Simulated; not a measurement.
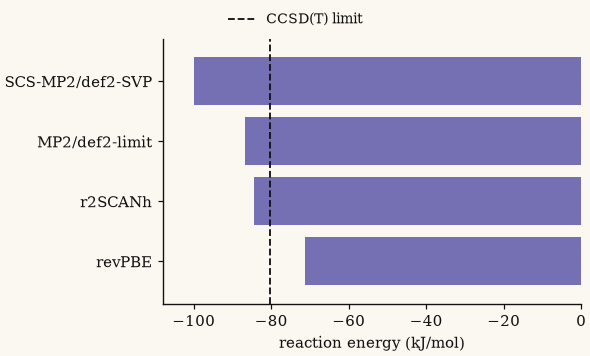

Electronic reaction energy of GeSiH₆O₂ ([OH][GeH]([OH])[SiH3]) + HCl (Cl) → GeH₃O₂Cl ([OH][GeH]([OH])[Cl]) + SiH₄ ([SiH4]) (SMILES in brackets) at several levels (functionals in def2-TZVPP unless a basis is named), isolated molecules at PBE0-D4 triple-zeta geometries, minima by their frequencies, no zero-point or thermal terms. The line is frozen-core CCSD(T) at the basis limit (MP2 extrapolated from triple and quadruple zeta, plus CCSD(T) less MP2 in a smaller set). The distance of SCS-MP2/def2-SVP to the limit includes basis error.

Q: What range do the values span, the line included?

A: From −100.0 kJ/mol (SCS-MP2/def2-SVP) to −71.4 kJ/mol (revPBE).

Q: Give the values.

A:
```csv
level,kJ/mol,less CCSD(T) limit
SCS-MP2/def2-SVP,−100.0,−19.7
MP2/def2-limit,−86.7,−6.4
r2SCANh,−84.3,−4.0
revPBE,−71.4,8.9
CCSD(T) limit,−80.3,0.0
```

Known limits of this run: no scalar relativity up to krypton; outer-core shells are correlated without core-valence functions, which makes the correlated values less sure.
